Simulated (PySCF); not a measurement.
**C6H8O (SMILES C=CC1=CCCO1): density, localisation and related maps**

```xyz
15

C     2.5672    0.0605   -1.2422
C     1.8584   -0.2823   -0.1726
C     0.4246   -0.1190   -0.0728
C    -0.3739   -0.4221    0.9574
C    -1.7936   -0.0825    0.6135
C    -1.6311    0.4766   -0.8133
O    -0.2463    0.4100   -1.1439
H     3.6341   -0.0742   -1.2848
H     2.0882    0.4882   -2.1060
H     2.3261   -0.7117    0.7025
H    -0.0750   -0.8438    1.8957
H    -2.4390   -0.9638    0.6386
H    -2.2133    0.6574    1.2992
H    -2.1844   -0.1076   -1.5555
H    -1.9464    1.5223   -0.8888
```

Geometry: GFN2-xTB.

All numbers below come from PySCF, PBE0/pcSseg-1, SCF density, gas phase, non-relativistic.

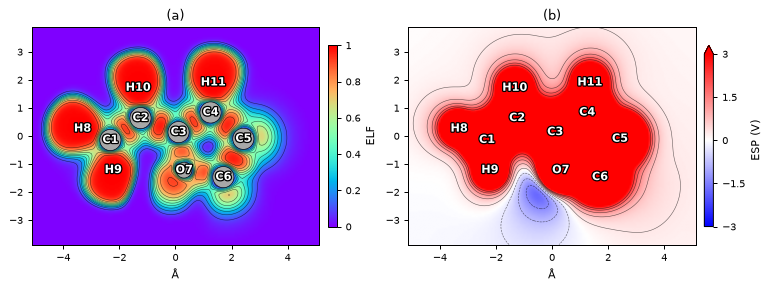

Figure 1. (a) electron localisation function; (b) molecular electrostatic potential on the plane of atoms C2, C3 and O7. Grey discs cover the atomic cores in the ELF map.

What do the fields say about this system?

Answer.
- The plane passes through C, O and H nuclei.
- C–C (1.33 Å): the ELF peaks at about 0.90 between the atoms; a multiple bond.
- C–O (1.37 Å): the ELF peaks at about 0.85 between the atoms: a shared but strongly polarised pair.
- C–H (1.07 Å): the ELF climbs to about 1 towards the hydrogen, as it does in any bond to H (a covalent bond by its length).
- C–O (1.43 Å): the ELF peaks at about 0.90 between the atoms; a shared but strongly polarised pair.
- C–C (1.45 Å): the ELF peaks at about 0.95 between the atoms (localised, covalent bonding).
- The ELF also peaks beside O7, away from the bonds: lone-pair regions.
- In this plane, outside the dense part of the molecule, the potential is most negative (−1.8 V) near O7.

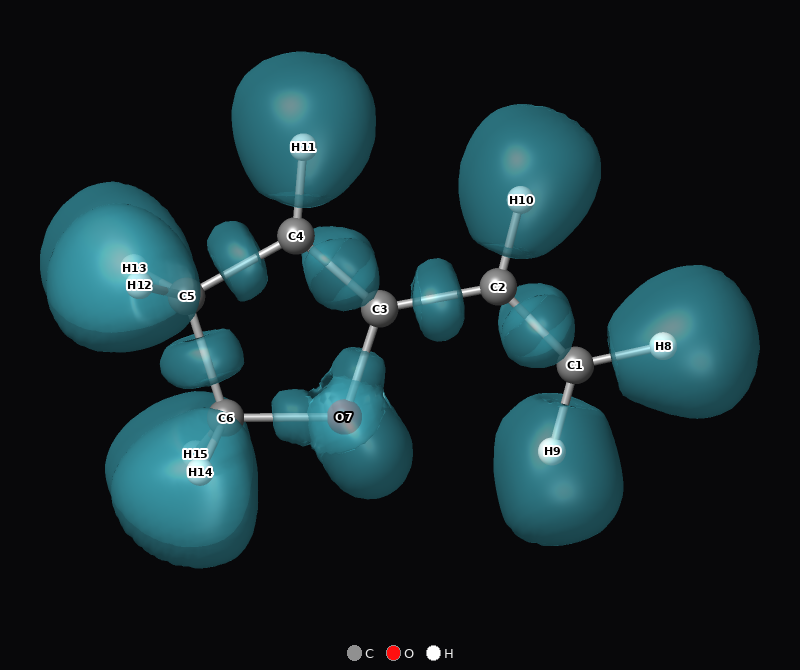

Figure 2. Isosurface of the ELF at 0.75 (cyan), seen across its widest extent. Core shells and regions of very low density are left out.

Describe the localisation domains.

Answer. At this value the surface marks out five regions between bonded C–C atoms (shared pairs), eight regions around hydrogen nuclei and one region on O in which the atom's valence shell and bonds are merged.

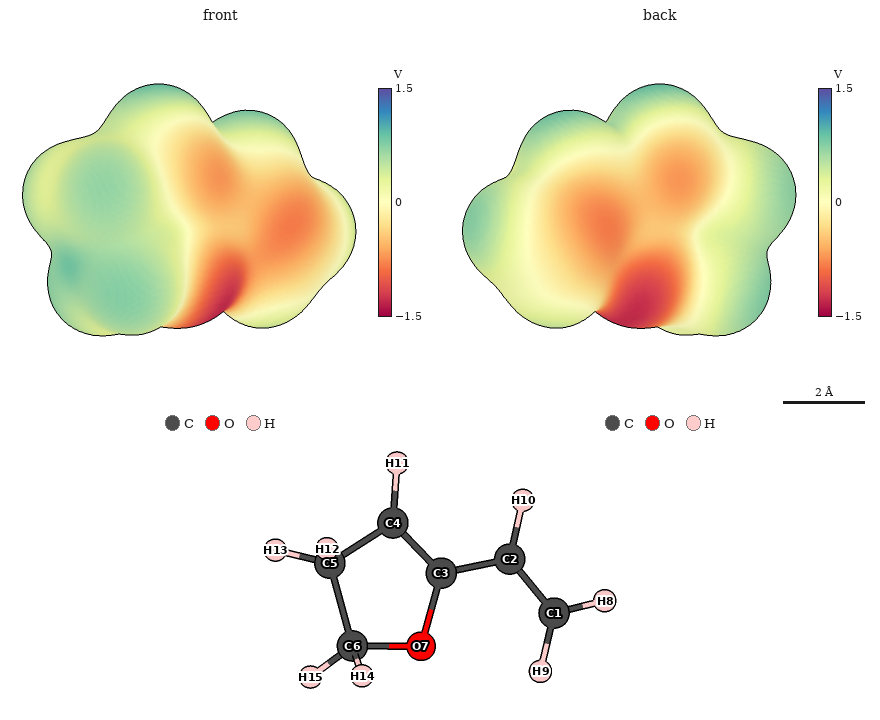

Figure 3. The molecular electrostatic potential painted on the density surface at 0.002 e/bohr³, seen from the front and from behind; red is negative and blue positive. The bare structure is drawn below in the same view.

Where is the surface potential most negative and most positive?

Answer. The most negative region (about −1.3 V, or −30 kcal/mol for a unit charge) lies over O7, the most positive (about +0.9 V, or +21 kcal/mol for a unit charge) over C6, H10 and H11. O7 is a likely acceptor of a hydrogen bond.

How polar is the molecule by this calculation?

Answer. Its dipole moment is 1.29 D.

Run time: the PBE0/pcSseg-1 NMR shielding run behind this (15 atoms in its input) took 39 s (wall time) on one thread of Arm Neoverse N1, with a peak memory of 0.73 GiB. The host was shared with other jobs, which can slow a run.
